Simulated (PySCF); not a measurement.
**NMR shielding calculation of C₈H₉BGeO₂S**

- system: C₈H₉BGeO₂S, SMILES OB(O)c1csc2cc[c]([GeH3])cc12
- method: GIAO KT2/6-31G* NMR shielding, non-relativistic, gas phase (PySCF 2.14.0)

The geometry comes from this level: GFN2-xTB. Figures and captions count atoms from 1; the log counts them from 0 in places.

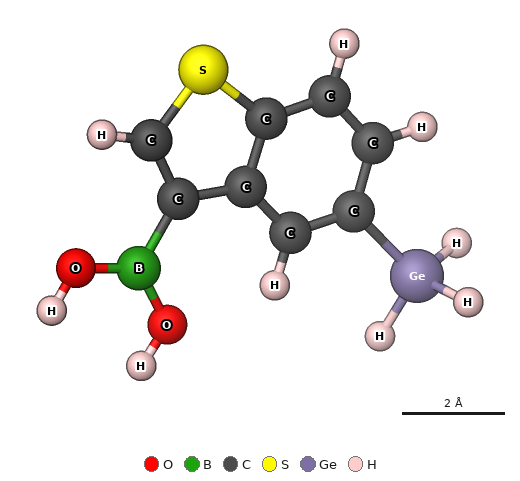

Fig. 1: The structure as given in the input (ball-and-stick view, seen at a tilt). Sticks mark near contacts.

## Key numbers

```tsv
quantity	value
outcome	converged
total energy	−2980.516297 hartree
HOMO	−5.15 eV
LUMO	−1.36 eV
dipole moment	3.37 D
isotropic shielding, O	225.9 to 226.4 ppm
isotropic shielding, B	93.5 ppm
isotropic shielding, C	65.5 to 87.9 ppm
isotropic shielding, S	381.5 ppm
isotropic shielding, Ge	1676.4 ppm
hardware	1 CPU thread, shared host
wall time	90 s
peak memory	1.1 GiB
```

Spin–orbit coupling is left out, which matters for the heavy atoms.

## Input
```
{"job": {"xc": "KT2", "basis": "6-31G*", "kind": "nmr", "pop": false}, "charge": 0, "multiplicity": 1}
O      3.965692     0.875528    -0.629704
B      2.631062     0.676159    -0.786952
O      1.974755     0.923928    -1.948429
C      1.842108     0.133762     0.452201
C      2.451959    -0.161445     1.629992
S      1.401544    -0.742188     2.869089
C      0.036640    -0.599902     1.798331
C     -1.284933    -0.905159     2.087710
C     -2.227544    -0.724284     1.099676
C     -1.873963    -0.246894    -0.167261
Ge    -3.247817     0.013314    -1.525510
C     -0.552831     0.051250    -0.441913
C      0.426716    -0.118294     0.534665
H      4.449071     1.208190    -1.387074
H      2.498380     1.254543    -2.679401
H      3.498009    -0.067108     1.846541
H     -1.559652    -1.275493     3.063825
H     -3.264959    -0.957455     1.301062
H     -3.963087     1.318936    -1.361314
H     -2.657699    -0.000537    -2.897637
H     -4.293791    -1.053766    -1.443415
H     -0.260070     0.416301    -1.415332
```

The first line tells a small driver script what to run in PySCF; the rest is the geometry in Å.

Command:
```bash
OMP_NUM_THREADS=1 python <driver script> task.json out
```

## Output
```
coarse grid: 92960 points
cycle   1  E = -2980.2394355677  dE =  1.695e+00  |g| = 1.131e+00  |ddm| = 5.365e+00
cycle   2  E = -2979.6132973457  dE =  6.261e-01  |g| = 1.978e+00  |ddm| = 3.222e+00
cycle   3  E = -2980.4765906590  dE = -8.633e-01  |g| = 3.408e-01  |ddm| = 2.545e+00
cycle   4  E = -2980.5096331872  dE = -3.304e-02  |g| = 1.513e-01  |ddm| = 6.291e-01
cycle   5  E = -2980.5159552832  dE = -6.322e-03  |g| = 3.953e-02  |ddm| = 1.985e-01
cycle   6  E = -2980.5163460184  dE = -3.907e-04  |g| = 1.310e-02  |ddm| = 6.263e-02
cycle   7  E = -2980.5163848983  dE = -3.888e-05  |g| = 7.091e-03  |ddm| = 2.424e-02
cycle   8  E = -2980.5164000714  dE = -1.517e-05  |g| = 1.303e-03  |ddm| = 9.796e-03
cycle   9  E = -2980.5164004301  dE = -3.587e-07  |g| = 6.049e-04  |ddm| = 2.113e-03
final grid: 196424 points
cycle  10  E = -2980.5162962303  dE =  3.135e-07  |g| = 1.309e-03  |ddm| = 3.159e-03
cycle  11  E = -2980.5162939416  dE =  2.289e-06  |g| = 3.123e-03  |ddm| = 5.485e-03
cycle  12  E = -2980.5162966722  dE = -2.731e-06  |g| = 3.009e-04  |ddm| = 4.004e-03
cycle  13  E = -2980.5162966962  dE = -2.404e-08  |g| = 5.490e-05  |ddm| = 3.752e-04
cycle  14  E = -2980.5162966970  dE = -7.503e-10  |g| = 1.012e-05  |ddm| = 6.792e-05
```

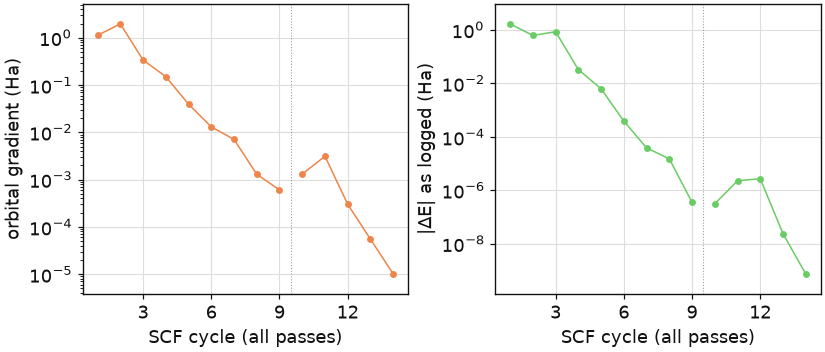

Fig. 2: Convergence of the self-consistent field: orbital gradient and size of the energy change against the SCF cycle. The dotted line marks the change from a coarse to the final integration grid. The first 9 cycles use a coarse grid, the final grid takes over at cycle 10, and the field converges after 14 cycles in all.

```
converged SCF energy = -2980.5162966970

GIAO shielding tensors (ppm)
atom      isotropic    diamagn.    paramagn.     s11        s22        s33       span
  0 O      226.352     380.213    -153.861    157.166    252.903    268.986    111.820
  1 B       93.460     206.315    -112.855     85.293     96.079     99.008     13.714
  2 O      225.854     390.762    -164.908    157.974    257.953    261.634    103.660
  3 C       81.349     249.725    -168.376     16.696     68.405    158.947    142.251
  4 C       69.300     267.735    -198.435     -7.939     68.888    146.951    154.890
  5 S      381.514    1059.428    -677.915    269.153    426.990    448.397    179.244
  6 C       65.550     266.003    -200.454     13.352     38.257    145.040    131.688
  7 C       87.871     259.993    -172.121      8.071     78.856    176.685    168.614
  8 C       80.805     258.783    -177.978     -6.193     76.519    172.090    178.283
  9 C       84.464     248.393    -163.929     10.666     59.736    182.990    172.324
 10 Ge    1676.444    2763.692   -1087.248   1574.475   1646.875   1807.981    233.506
 11 C       76.062     267.469    -191.407     -7.004     66.587    168.603    175.606
 12 C       70.258     251.592    -181.334      5.537     43.195    162.042    156.505
 13 H       29.479      26.157       3.322     23.902     25.703     38.831     14.928
 14 H       29.267      29.145       0.122     23.261     26.098     38.441     15.179
 15 H       24.816      29.694      -4.878     19.948     26.141     28.359      8.411
 16 H       24.890      28.643      -3.754     18.998     26.261     29.410     10.413
 17 H       25.156      28.976      -3.819     18.996     25.788     30.684     11.688
 18 H       27.901      29.783      -1.882     21.762     22.474     39.466     17.704
 19 H       28.053      30.938      -2.885     20.420     24.344     39.395     18.975
 20 H       27.975      29.269      -1.294     20.650     23.612     39.663     19.013
 21 H       23.780      37.267     -13.487     14.976     23.469     32.894     17.918
```

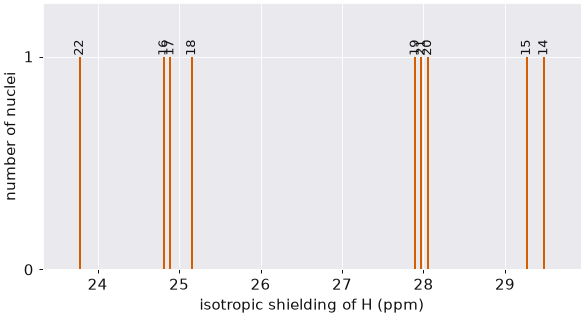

Fig. 3: Isotropic shieldings of the hydrogen nuclei in this fixed geometry, labelled by atom number; shielding grows to the right, so chemical shift grows to the left. The least shielded is H22 (23.8 ppm), the most shielded H14 (29.5 ppm).

Hardware: one thread of AMD EPYC 7B13. The machine was shared with other jobs.
